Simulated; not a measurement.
# I(V) of Cr(110) / 4.5 Å / 3 layers Fe(110) / 5.5 Å / Cr(110), part 2 of 2

Does scattering inside the middle film matter for Cr(110) / 4.5 Å / 3 layers Fe(110) / 5.5 Å / Cr(110)?

unnamed code; plane-wave DFT, PBE, PAW files, collinear spin; density and current solved under bias between two reservoirs (Landauer), atoms on ideal sites; PAW set soft_1.

So far: Set-up; With a voltage probe of 25 meV.

### 2. With a voltage probe of 25 meV (continued)

Open channels of the leads at 0 V, zone mean against energy, zero at the Fermi level:

| energy (eV) | channels left up | channels_left down | channels right up | channels_right down |
| --- | --- | --- | --- | --- |
| -0.288 | 0.875 | 0.875 | 0.875 | 0.875 |
| -0.252 | 0.797 | 0.797 | 0.797 | 0.797 |
| -0.216 | 0.797 | 0.797 | 0.797 | 0.797 |
| -0.180 | 0.781 | 0.781 | 0.781 | 0.781 |
| -0.144 | 0.797 | 0.797 | 0.797 | 0.797 |
| -0.108 | 0.719 | 0.719 | 0.719 | 0.719 |
| -0.072 | 0.672 | 0.672 | 0.672 | 0.672 |
| -0.036 | 0.812 | 0.812 | 0.812 | 0.812 |
| 0.000 | 0.844 | 0.844 | 0.844 | 0.844 |
| 0.036 | 0.891 | 0.891 | 0.891 | 0.891 |
| 0.072 | 0.883 | 0.883 | 0.883 | 0.883 |
| 0.108 | 0.891 | 0.891 | 0.891 | 0.891 |
| 0.144 | 0.883 | 0.883 | 0.883 | 0.883 |
| 0.180 | 0.977 | 0.977 | 0.977 | 0.977 |
| 0.216 | 0.961 | 0.961 | 0.961 | 0.961 |
| 0.252 | 0.977 | 0.977 | 0.977 | 0.977 |
| 0.288 | 1.09 | 1.09 | 1.09 | 1.09 |

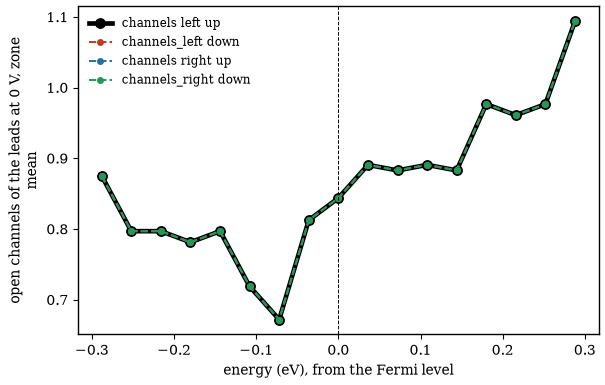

Open channels of the leads at 0 V, zone mean against energy.

The Hartree potential energy less that at 0 V, planar mean, 0.5 V by z:

| z (Å) | Hartree potential energy less that at 0 V, planar mean, 0.5 V (eV) |
| --- | --- |
| 0 | -0.00292 |
| 10 | 0.248 |
| 20 | 0.236 |
| 30 | 0.223 |
| 40 | -0.0622 |
| 50 | -0.241 |
| 60 | -0.250 |
| 70 | -0.144 |

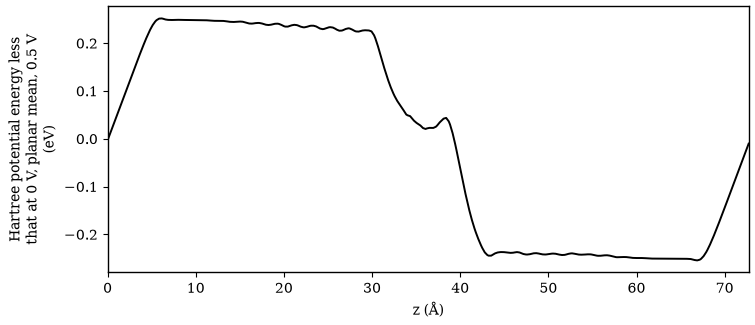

Hartree potential energy less that at 0 V, planar mean, 0.5 V, plotted against z.

The biased cycles converged, and the potential of a lead differs from one period to the next by at most 60 meV, more than the few hundredths of an eV wanted.

By hand: at 0.5 V the transmission averages 0.0204 per spin between −V/2 and V/2, so I ≈ G0 T V = 7.748×10⁻⁵ S × 0.0204 × 0.5 V = 7.9e-7 A, against 1.5e-6 A from the program's sum. The listed transmission is the coherent part alone; the rest of the current passes by way of the voltage probe.

### 3. Coherent transport alone

The probe is taken away, which leaves coherent transport: elastic scattering and the film's resonances stay, the loss of phase and energy in the film goes, and states bound in the film are filled by rule, by the side they lie on.

f

input.yaml reads:

```yaml
crystal:
  lattice:
    - [1.44195, -2.0392252463, 0.0]
    - [1.44195, 2.0392252463, 0.0]
    - [0.0, 0.0, 72.868028471]
  atoms:
    - { symbol: Cr, position: [0.0, 0.0, 0.0960640784] }
    - { symbol: Cr, position: [0.5, 0.5, 0.1240492632] }
    - { symbol: Cr, position: [0.0, 0.0, 0.1520344481] }
    - { symbol: Cr, position: [0.5, 0.5, 0.1800196329] }
    - { symbol: Cr, position: [0.0, 0.0, 0.2080048178] }
    - { symbol: Cr, position: [0.5, 0.5, 0.2359900026] }
    - { symbol: Cr, position: [0.0, 0.0, 0.2639751875] }
    - { symbol: Cr, position: [0.5, 0.5, 0.2919603723] }
    - { symbol: Cr, position: [0.0, 0.0, 0.3199455572] }
    - { symbol: Cr, position: [0.5, 0.5, 0.347930742] }
    - { symbol: Cr, position: [0.0, 0.0, 0.3759159269] }
    - { symbol: Cr, position: [0.5, 0.5, 0.4039011117] }
    - { symbol: Fe, position: [0.0, 0.0, 0.4656565907], spin: 3.0 }
    - { symbol: Fe, position: [0.5, 0.5, 0.4931382801], spin: 3.0 }
    - { symbol: Fe, position: [0.0, 0.0, 0.5206199695], spin: 3.0 }
    - { symbol: Cr, position: [0.5, 0.5, 0.5960988883] }
    - { symbol: Cr, position: [0.0, 0.0, 0.6240840731] }
    - { symbol: Cr, position: [0.5, 0.5, 0.652069258] }
    - { symbol: Cr, position: [0.0, 0.0, 0.6800544428] }
    - { symbol: Cr, position: [0.5, 0.5, 0.7080396277] }
    - { symbol: Cr, position: [0.0, 0.0, 0.7360248125] }
    - { symbol: Cr, position: [0.5, 0.5, 0.7640099974] }
    - { symbol: Cr, position: [0.0, 0.0, 0.7919951822] }
    - { symbol: Cr, position: [0.5, 0.5, 0.8199803671] }
    - { symbol: Cr, position: [0.0, 0.0, 0.8479655519] }
    - { symbol: Cr, position: [0.5, 0.5, 0.8759507368] }
    - { symbol: Cr, position: [0.0, 0.0, 0.9039359216] }
magnetization:
  spin_polarized: true
kpoints:
  mp_grid: { grid: [8, 8, 1] }
hamiltonian:
  xc: pbe
  pseudopotentials: { kind: paw, paw: { folder: soft_1 } }
scf:
  occupations: { method: fermi_dirac, width: 0.1 }
  max_iter: 80
output:
  current_voltage:
    leads: [[5, 7], [20, 22]]
    bias: [0.5]
    kmesh: [16, 16]
    de: 0.036
    electrode_ends: [11, 15]
  write_potential: true
  write_density: true
  volumetric_format: npy
```

Started as:

```bash
$ dft run input.yaml --threads 4 --pin off --max-ram 15360MiB --backend cpu --events-out ev --progress --plain --runs-dir out
```

Numbers of over 12 decimals in the logs are rounded to 6 here.

Output:

```text
Engine: dft, aarch64-unknown-linux-gnu
Pseudopotentials: kind: paw
Pseudopotential: Cr, paw, valence charge 14, recommended cutoff 420 eV (normal), soft_1/Cr.paw
Pseudopotential: Fe, paw, valence charge 16, recommended cutoff 420 eV (normal), soft_1/Fe.paw
Functional definition: PBE
  parameter kappa = 0.804
  parameter beta = 0.066725
  exchange = pbe_x(kappa = kappa, mu = beta*pi^2/3)
  correlation = pbe_c(beta = beta)
Crystal: 27 atoms, lattice volume = 428.531 Å³
Basis set: ecut = 420 eV, 8301 PW (Γ)
Bands: 236, of which v1, the nominal top of the filled ones, is band 192 counted from 1 (191 counted from 0)
Symmetry: 4 space group operations
Space group: Cmm2 (ITA 35), of the structure as read, at distance tolerance 7.5e-5 Å
Magnetic group: BNS 35.165 (UNI 263), of the structure as read, at distance tolerance 7.5e-5 Å
k-points: 21 of 64
Non-local potential: Cr, projectors of the file, l = 0: 3, l = 1: 2, l = 2: 3, l = 3: 1
Non-local potential: Fe, projectors of the file, l = 0: 3, l = 1: 2, l = 2: 3, l = 3: 1
PAW form: soft (Blöchl's): semilocal exchange-correlation on the pseudo side does not see the compensation charge
PAW one-centre angular grid: Cr, 590 points (default); XC on 64 Gauss nodes
PAW one-centre angular grid: Fe, 590 points (default); XC on 64 Gauss nodes
Starting moments: Σ|m| = 9 μB on 3 of 27 sites
Initial wavefunctions: pseudopotential atomic-orbital guess
Functional: x = pbe(κ = 0.804, μ = 0.219515), c = pbe(β = 0.066725)
SCF iter   1: F=—  HF=-94546.723573 eV  |F-HF|=—  |Δ(HF+E_count)|=         —  Δρ=9.92e-2 (↑9.88e-2 ↓9.92e-2)  dr2=2.09e2  dr2_m=2.51e-1  M=8.078 μB ∫|m|=8.217 μB  β_m=0.30  ethr=3.10e-3  ⟨swp⟩=7.0  Hψ=39268  notcnv=0
Mixer restart at iter 1: flushing history
preconditioner: auto → LDOS  [metal: Δε(μ)=0.010 eV  Ē_g=4.231 eV  σ=0.100 eV  W_gap=0.02  n_scr=82 (ndim 8)  ℏωp=23.2 eV  f_vac=0.203  D(μ)=19.38/eV (n_scr^D=158)]
spin=Collinear: LDOS preconditioning applied to the charge; magnetization (m = ρ↑ − ρ↓) channel mixes plain (no charge-response kernel on spin).
SCF iter   2: F=—  HF=-94502.131646 eV  |F-HF|=—  |Δ(HF+E_count)|=    4.46e1  Δρ=2.67e-2 (↑2.67e-2 ↓2.67e-2)  dr2=1.55e1  dr2_m=8.93e-2  M=8.233 μB ∫|m|=8.373 μB  β_m=0.35  ethr=3.10e-3  ⟨swp⟩=3.4  Hψ=26166  notcnv=0  defer=2
SCF iter   3: F=—  HF=-94500.104913 eV  |F-HF|=—  |Δ(HF+E_count)|=    2.03e0  Δρ=1.17e-2 (↑1.12e-2 ↓1.17e-2)  dr2=1.21e0  dr2_m=2.99e-2  M=8.108 μB ∫|m|=8.305 μB  β_m=0.53  ethr=3.10e-3  ⟨swp⟩=2.6  Hψ=16634  notcnv=0
SCF iter   4: F=—  HF=-94500.521030 eV  |F-HF|=—  |Δ(HF+E_count)|=   4.16e-1  Δρ=6.37e-3 (↑6.37e-3 ↓3.37e-3)  dr2=6.41e-1  dr2_m=2.80e-2  M=8.190 μB ∫|m|=8.430 μB  β_m=0.48  ethr=3.14e-4  ⟨swp⟩=4.8  Hψ=27010  notcnv=0  defer=1
[...]
bias +0 V, iteration  4: dr2 1.04e-4 eV, mean Fermi level 12.8568 eV
bias +0 V, iteration  5: dr2 1.47e-5 eV, mean Fermi level 12.8569 eV
bias +0 V, iteration  6: dr2 1.09e-5 eV, mean Fermi level 12.8570 eV
bias +0 V, iteration  7: dr2 3.71e-6 eV, mean Fermi level 12.8570 eV
bias +0 V, iteration  8: dr2 5.88e-7 eV, mean Fermi level 12.8571 eV
bias +0 V, iteration  9: dr2 3.63e-8 eV, mean Fermi level 12.8570 eV
bias +0.5 V, iteration  1: dr2 9.27e2 eV, mean Fermi level 12.8187 eV
bias +0.5 V, iteration  2: dr2 1.39e2 eV, mean Fermi level 12.8466 eV
bias +0.5 V, iteration  3: dr2 4.51e0 eV, mean Fermi level 12.8252 eV
WARN: the run was ended behind the SCF: a stop after 12 completed iterations under bias. The result of record stands; what else was asked for is given out only as far as it was finished by then, or is formed of that. The run will not end as completed
SCF converged after 36 iterations
Magnetization: 8.0604 μB (196.0302 up, 187.9698 down)
Absolute magnetization: 8.3782 μB (∫|ρ↑−ρ↓|, with the PAW one-centre terms)
Spin contamination: 1.1283 ħ² per cell (⟨S²⟩ above its minimum at these occupations)
Per-site moments (μB) at R_I (Å): [(-2.6842497984099325e-5, 1.030231), (2.296323278454624e-5, 1.030231), (1.8508964574866123e-5, 1.030231), (-3.237048990355046e-5, 1.030231), (3.863829271601474e-5, 1.030231), (-1.494271087937009e-5, 1.030231), (-4.071681119576869e-5, 1.030231), (-0.000161627, 1.030231), (-0.000436152, 1.030231), (0.00180293, 1.030231), (-0.00643321, 1.030231), (0.00657848, 1.030231), (2.732604, 1.017 [...]
Free energy (F): -94500.587751 eV
Harris-Foulkes:  -94500.587751 eV  (|F-HF|=9.97e-9)
Internal energy: -94499.789521 eV  (E = F + TS)
E sigma→0 (E₀):  -94500.188636 eV
Entropy (-TS):   -0.798230 eV (-29.564 meV/atom)
Fermi energy:    12.851997 eV
--- Per-component energies (eV) ---
  E_band       = -6543.972028
  E_kinetic    = 8228.799409
  E_local      = -577983.950288  (includes V_loc(G=0)·N_el)
  E_nonlocal   = 1883.257684
  E_hartree    = 286367.231479
  E_xc         = -3106.346715
  E_vxc        = -3956.945709  (∫ρ·V_xc dr)
  E_paw        = -33390.772908  (= ΣΔE_a)
  E_vpaw       = -7449.613066  (= ΣTr[D̂ρ^β])
  E_aug_tail   = 0.017967  (compensation charges beyond the density's cutoff)
  E_ewald      = 223501.973851
  E_smearing   = -0.798230  (= −TS)
  E_closure    = 0.000000  (closes the sum)
  Σ components = -94500.587751   (vs F -94500.587751, Δ=0.00e0)
--- Band table (eV; the first three rows and the last of 42) ---
  k-point 0 ↑: bands = [... 188 lower, 12.0341, 12.0754, 12.0758, 12.1128, 12.1974, 12.1980, 12.2275, 12.4138, ... 40 higher]
  k-point 1 ↑: bands = [... 188 lower, 11.9571, 11.9681, 12.1430, 12.2333, 12.2542, 12.3042, 12.3068, 12.3311, ... 40 higher]
  k-point 2 ↑: bands = [... 188 lower, 11.6864, 11.7020, 11.7046, 11.8203, 11.8443, 11.8489, 11.8490, 11.8651, ... 40 higher]
  k-point 20 ↓: bands = [... 188 lower, 13.7582, 13.7590, 13.8179, 13.8213, 13.8329, 13.8338, 13.9114, 13.9121, ... 40 higher]
Error: SIGTERM received: cancelled by the caller after 12 completed iterations under bias, in an analysis behind the self-consistent cycle: that cycle's result was reported, and what else the deck asks for behind it is given out only as far as it was finished by then, or is formed of that: a resume of the run directory makes the rest
Name the folder of runs with --runs-dir
```

Wall time 48 min (4 threads of Arm Neoverse V1, shared host); peak memory 9.7 GiB.

The run was cut off at the time limit after its SCF loop had closed; no result of it is taken.

The program's message: “Error: SIGTERM received: cancelled by the caller after 12 completed iterations under bias, in an analysis behind the self-consistent cycle: that cycle's result was reported, and what else the deck ask …”

### 4. Summary of results

- conductance at 0 V, with the probe: 6.3e13 S/m²
- current density at 0.5 V, with the probe: 2.50e13 A/m²
- voltage drop at 0.5 V, with the probe: 0.477 V

**Reading.** With the voltage probe the junction passes 2.5e13 A/m² at 0.5 V and has a conductance of 6.3e13 S/m² at 0 V. With 0.048 G0 per surface cell the junction is in the tunnelling regime. 95.4 % of the bias falls between the cuts in the two leads at 0.5 V, the rest at the reservoirs. The conductance at 0 V is 1.3 times I/V at 0.5 V: with the probe the transmission lists the coherent part alone, so this isn't traced here. The leads' potential fails to repeat by up to 60 meV, more than the few hundredths of an eV wanted. On every other k-point the current differs by up to 6.8 % (at 0.5 V), a sign, though no proof, that the mesh serves. One magnetic start was tried, and the two spins conduct in parallel without mixing. Fe(110) is stretched by 0.61 % in plane to fit Cr(110), at its own atomic volume.

[Logs are printed without paths, hosts, clocks, repeated set-up lines and the standing remarks that a program may print on its own settings, such as how far it seeks lower states.]

[Hosts, paths, dates, database ids (printed as entryN), source tags and the programs' standing remarks are cut or masked in the printed files.]
